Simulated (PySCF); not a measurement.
**H$_{4}$O$_{5}$W: density, localisation and related maps**

Input file:

```
mol = gto.M(atom='''
W      0.05784     0.06408    -0.19335
O     -0.13474    -0.19075     1.51161
O      0.02616    -0.06468    -2.11028
H     -0.32557    -0.65494    -2.78640
O      1.95404     0.01341    -0.18530
H      2.40413    -0.06915     0.66855
O     -0.70874     1.79730    -0.23575
H     -0.96447     2.19756     0.60849
O     -1.02095    -1.52870    -0.42066
H     -1.28769    -1.90095     0.43414''',
    basis={'W': 'def2-SVP', 'O': 'def2-SVP', 'H': 'def2-SVP'},
    ecp={'W': 'def2-SVP'},
    charge=0, spin=0)
mf = dft.RKS(mol, xc='B3LYP')
mf.grids.atom_grid = (75, 302)  # f atoms: at least (60, 302), unpruned
mf = mf.density_fit()  # W def2-universal-JKFIT, O def2-universal-JKFIT, H def2-universal-JKFIT
mf.conv_tol = 1e-09; mf.max_cycle = 55
mf.kernel(dm0)
```

Run with:

```sh
OMP_NUM_THREADS=2 python run.py
```

Core potentials replace the inner electrons of W.

Level of theory: PySCF 2.14.0, RKS B3LYP, W def2-SVP with ECP60, O def2-SVP, H def2-SVP; non-relativistic Hamiltonian with scalar-relativistic core potentials where named; density fitting.

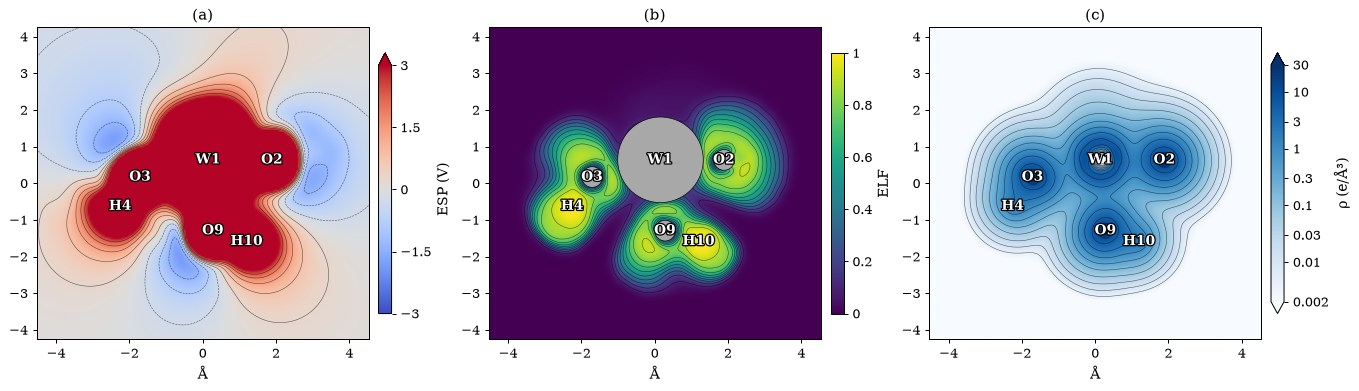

Figure 1. (a) electrostatic potential; (b) ELF; (c) electron density on the plane of atoms O3, W1 and O9. Grey discs cover the atomic cores in the ELF map.

Q: Describe what can be read from this map.

A:
- The plane passes through W, O and H nuclei.
- W1···H10 (2.46 Å): the density falls to about 0.64 e/Å³ on the way; the ELF climbs to about 0.95 towards the hydrogen.
- W–O (1.73 Å): the density is about 1.7 e/Å³ at the midpoint; the ELF peaks at about 0.80 in the valence shell of O, 0.5 Å from its nucleus, and drops to about 0.30 between the two atoms.
- O–H (0.96 Å): the density is about 3.7 e/Å³ at the midpoint; the ELF climbs to about 1 towards the hydrogen (a covalent bond by its length).
- W–O (1.92 Å): ρ is about 1 e/Å³ halfway; the ELF peaks at about 0.85 in the valence shell of O, 0.5 Å from its nucleus, and drops to about 0.25 between the two atoms.
- W–O (1.94 Å): the density is about 1 e/Å³ at the midpoint; the ELF peaks at about 0.85 in the valence shell of O, 0.6 Å from its nucleus, and drops to about 0.30 between the two atoms.
- In this plane, outside the dense part of the molecule, the potential is most negative (−1.8 V) near O9.

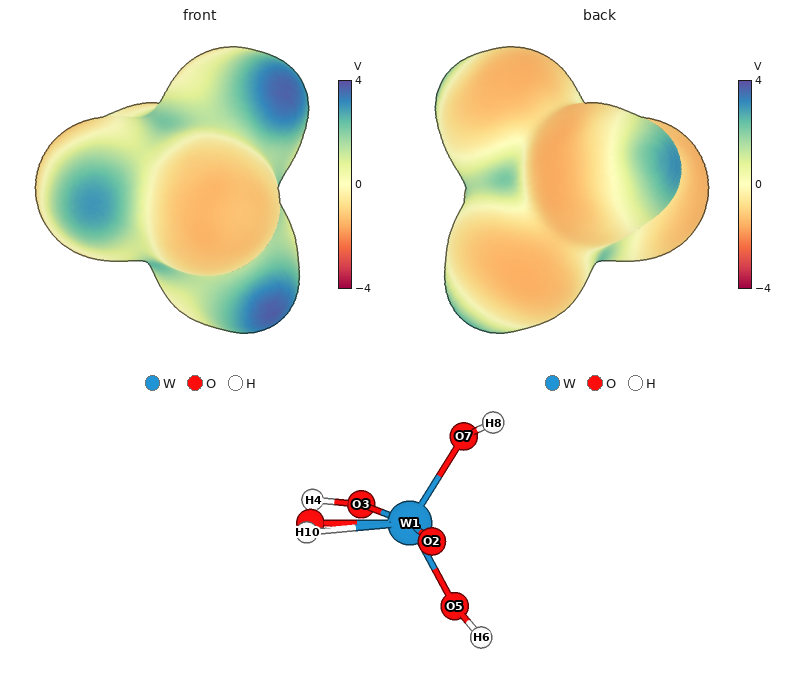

Figure 2. The molecular electrostatic potential painted on the density surface at 0.004 e/bohr³, seen from the front and from behind; the colour scale runs from red (negative) to blue (positive). The bare structure is drawn below in the same view.

Q: Describe the electrostatic potential map.

A: The most negative region (about −1.6 V) lies over O3 and O5, the most positive (about +3.7 V) over H6 and H8.

Q: What dipole moment does the calculation give?

A: Its dipole moment is 1.38 D.

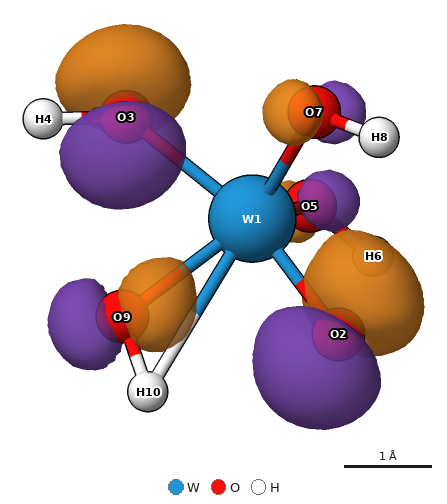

Figure 3. The HOMO−1 at ±0.15 Å⁻³ᐟ² (orange and purple are the two phases), seen from one side.

Q: What is the character of this orbital?

A: Its weight (Hirshfeld) is mainly on O2 (about 40 %), O3 (about 30 %) and O9 (about 10 %); largely a combination of lone pairs on O2, O3 and O9. Its energy is −8.52 eV.

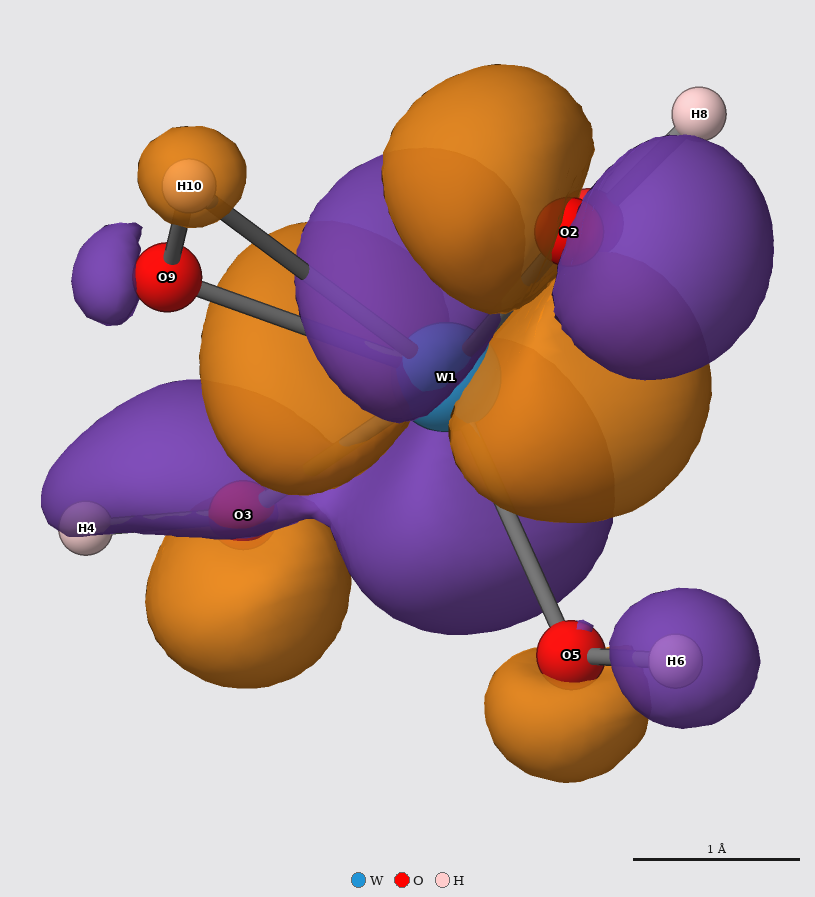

Figure 4. One frontier orbital at ±0.1 Å⁻³ᐟ² (orange and purple are the two phases), seen at a tilt.

Q: Which orbital is it: HOMO or LUMO?

A: The LUMO, at −1.83 eV. Its weight (Hirshfeld) is mainly on W1 (about 60 %), O2 (about 20 %) and O3 (about 10 %).

Run time: the PySCF run behind this (10 atoms in its input) needed 24 s (wall time) on 2 threads of Arm Neoverse V2. The host was shared, so the time is rough.
